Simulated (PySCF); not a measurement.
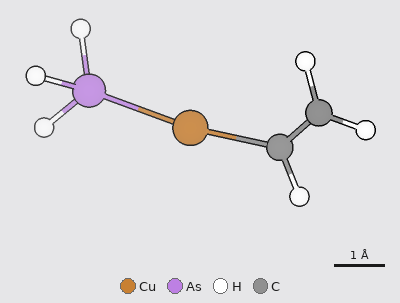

C2H6AsCu, before the relaxation. A ball-and-stick model, seen at a tilt.

The start comes from GFN2-xTB. Its atoms were then displaced at random by about 0.03 Å.

All numbers below come from PBE0-D3(BJ)/def2-SVP geometry optimisation, gas phase (PySCF).

```xyz
10

Cu   -0.0519   -0.4512    0.1548
As   -0.1319   -0.3895    2.5043
H     1.0638   -0.1447    3.2621
H    -0.4331   -1.4923    3.3739
H    -0.8924    0.5967    3.2657
C    -0.0833   -0.2624   -1.8123
C     0.2440    0.7599   -2.5809
H    -0.2622   -1.1591   -2.4068
H     0.4679    1.7531   -2.1205
H     0.2037    0.7127   -3.6360
```

Question: Where does the relaxation end?

Answer: Over 8 geometry steps the energy falls by 0.367 eV. H4 moves most after the best rigid fit: 0.20 Å. Largest moves by element: H 0.20 Å, Cu 0.12 Å, C 0.08 Å, As 0.07 Å. Among the contacts that change: As2–H3 1.437 → 1.512 Å, Cu1–C6 1.976 → 1.905 Å, As2–H5 1.460 → 1.512 Å, C7–H10 1.057 → 1.101 Å. Bond angles that change, for instance: H3–As2–H4 89.2° → 96.8°, As2–Cu1–C6 172.5° → 179.9°, Cu1–As2–H4 126.3° → 120.3°.

Final geometry:

```xyz
10

Cu   -0.0696   -0.3301    0.1498
As   -0.0841   -0.3543    2.4716
H     1.1863   -0.1050    3.2536
H    -0.5118   -1.5977    3.2188
H    -0.9547    0.6202    3.2331
C    -0.0545   -0.3072   -1.7545
C     0.2199    0.7598   -2.5225
H    -0.2912   -1.2254   -2.3186
H     0.4729    1.7429   -2.1040
H     0.2114    0.7200   -3.6229
```

After the run, drawn alike:

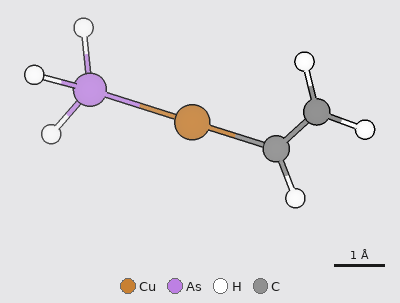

Cost: the PBE0-D3(BJ)/def2-SVP geometry optimisation behind this (10 atoms in its input) took 54 s of wall time on one thread of Arm Neoverse V2, with a peak memory of 0.49 GiB. The host was shared with other jobs, which can slow a run.
